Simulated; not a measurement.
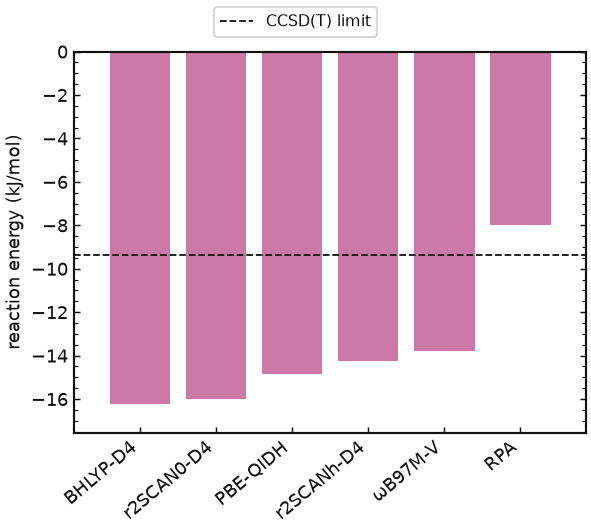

Electronic reaction energy of CH₆BNSZn (B[S][Zn][CH2]N) + PH₃S (PS) → CH₆NPS (NCSP) + ZnBH₃S (B[S][ZnH]) (SMILES in brackets) at several levels (functionals in def2-TZVPP unless a basis is named), isolated molecules at PBE0-D4 triple-zeta geometries, minima by their frequencies, no zero-point or thermal terms. The line is frozen-core CCSD(T) at the basis limit (MP2 extrapolated from triple and quadruple zeta, plus CCSD(T) less MP2 in a smaller set). Choice of cores on heavy atoms: Zn/Cu 3s3p. PBE-QIDH and RPA hold a correlation term that converges slowly with the basis, so part of the distance to the limit is basis error. No dispersion term is added to PBE-QIDH.

What range do the values span, the line included?

From −16.2 kJ/mol (BHLYP-D4) to −8.0 kJ/mol (RPA).

Give the values.

```
        level  kJ/mol  less CCSD(T) limit
     BHLYP-D4   −16.2                −6.9
   r2SCAN0-D4   −16.0                −6.6
     PBE-QIDH   −14.9                −5.5
   r2SCANh-D4   −14.3                −4.9
      ωB97M-V   −13.8                −4.4
          RPA    −8.0                 1.4
CCSD(T) limit    −9.3                 0.0
```

Caveats: no scalar relativity up to krypton; one conformer of each flexible molecule.
